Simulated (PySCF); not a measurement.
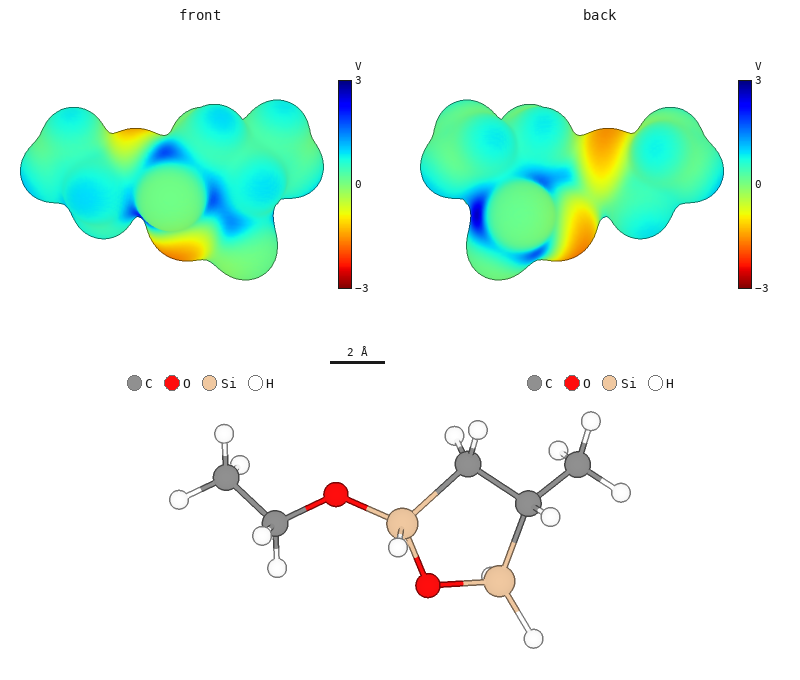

*C5H14O2Si2. The electrostatic potential painted on the density surface at 0.004 e/bohr³, seen from the front and from behind; the colour scale runs from red (negative) to blue (positive). The bare structure is drawn below in the same view.*

Geometry: GFN2-xTB.

These are results of PySCF, PBE0/pcSseg-1, SCF density, gas phase, non-relativistic, not measurements.

```xyz
23

C     3.8921    0.7011    0.8590
C     2.9434   -0.4260    0.4831
O     1.7371    0.1156    0.0116
Si    0.4461   -0.6791   -0.5323
C    -0.8928    0.6018   -0.9073
C    -2.2354   -0.0533   -0.5451
C    -3.3373    0.9813   -0.3387
Si   -1.8948   -1.2242    0.9286
O    -0.3160   -1.5446    0.6372
H     3.4407    1.3247    1.6257
H     4.0985    1.3175   -0.0118
H     4.8249    0.2908    1.2355
H     3.3838   -1.0518   -0.3019
H     2.7379   -1.0633    1.3503
H     0.7588   -1.6565   -1.5727
H    -0.7409    1.4835   -0.2810
H    -0.9028    0.9493   -1.9394
H    -2.5288   -0.6816   -1.3957
H    -4.2896    0.4936   -0.1397
H    -3.1041    1.6274    0.5052
H    -3.4518    1.6070   -1.2237
H    -2.5864   -2.5055    0.8508
H    -1.9870   -0.5809    2.2367
```

Where is the surface potential most negative and most positive?

The most negative region (about −1.6 V, or −37 kcal/mol for a unit charge) lies over O9, the most positive (about +2.2 V, or +51 kcal/mol for a unit charge) over Si8. O9 is a likely acceptor of a hydrogen bond.

How polar is the molecule by this calculation?

Its dipole moment is 0.64 D.

Timing: the PBE0/pcSseg-1 NMR shielding run behind this (23 atoms in its input) needed 1.7 min on one thread of Arm Neoverse N1, with a peak memory of 1.1 GiB. The host was shared, so the time is rough.
